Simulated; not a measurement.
Below: the electronic bands of Ge wire along [110], 11 atoms a period, H-terminated.

Computed with an electronic-structure code: DFT PBE, plane waves, PAW; bands of a perfect wire. Settings: cutoff 420 eV, 1×1×20 k-mesh, Fermi-Dirac occupations, smearing width 0.05 eV, PAW set soft 2. The program's warnings: xc potential rough in thin density.

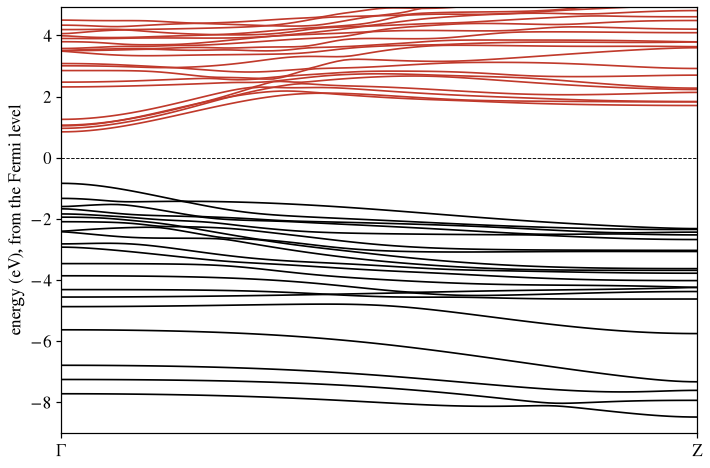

Electronic bands along the path; lines of filled and empty bands in two colours.

Q: Describe the result.

The 164 valence electrons fill 82 bands exactly, which allows a gap. On this path the gap is direct, 1.68 eV, with the valence top at Γ and the conduction bottom at Γ.

The electronic bands at the labelled points (eV, zero at the Fermi level; v1 is the highest filled band, c1 the lowest empty one):

```
point     v4     v3     v2     v1    c1    c2    c3    c4
    Γ  -1.67  -1.60  -1.33  -0.84  0.85  0.96  1.04  1.06
    Z  -2.53  -2.44  -2.35  -2.32  1.71  1.83  1.84  2.14
```

Run time: 1.7 min on 4 threads of Intel Xeon Platinum 8559C (Emerald Rapids), shared host (SCF, bands and DOS, PBE, Ge11H10, 21 atoms, k-mesh 1×1×20, cutoff 420 eV).

[Logs are printed without paths, hosts, clocks, repeated set-up lines and the standing remarks that a program may print on its own settings, such as how far it seeks lower states.]

[Hosts, paths, dates, database ids (printed as entryN), source tags and the programs' standing remarks are cut or masked in the printed files.]
